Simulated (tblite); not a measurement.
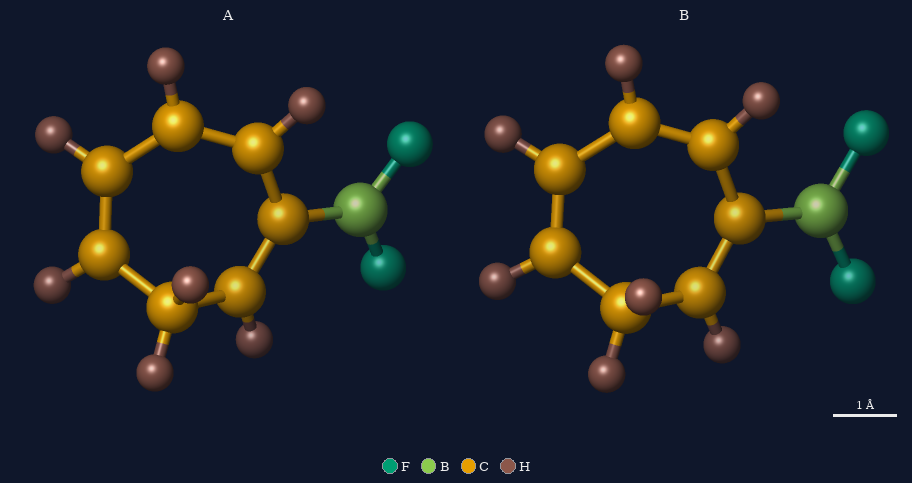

Two geometries of C$_{7}$H$_{7}$BF$_{2}$, drawn at one scale. One is the start of a relaxation, the other its converged end. The picture is a ball-and-stick view, seen at a tilt.

Theory: tblite, GFN2-xTB geometry optimisation, gas phase. 

Question: Which geometry has the lower energy?

Answer: Structure A is the relaxed one. After 53 geometry steps the energy has fallen by 0.713 eV. An F atom moves most after the best rigid fit: 0.33 Å. By element the largest moves are F 0.33 Å, H 0.30 Å, C 0.12 Å, B 0.08 Å. Among the contacts that change: B–F 1.448 → 1.322 Å, C–C 1.472 → 1.433 Å, C–C 1.481 → 1.447 Å, C–H 1.124 → 1.093 Å. Among the angles between lasting bonds that change: C–C–C 110.7° → 101.1°, F–B–F 118.3° → 113.6°, C–C–H 109.2° → 112.5°.

Cost: the GFN2-xTB geometry optimisation behind this (17 atoms in its input) needed 0.3 s of wall time on one thread of Arm Neoverse V2, with a peak memory of 0.18 GiB. The host was shared, so the time is rough.
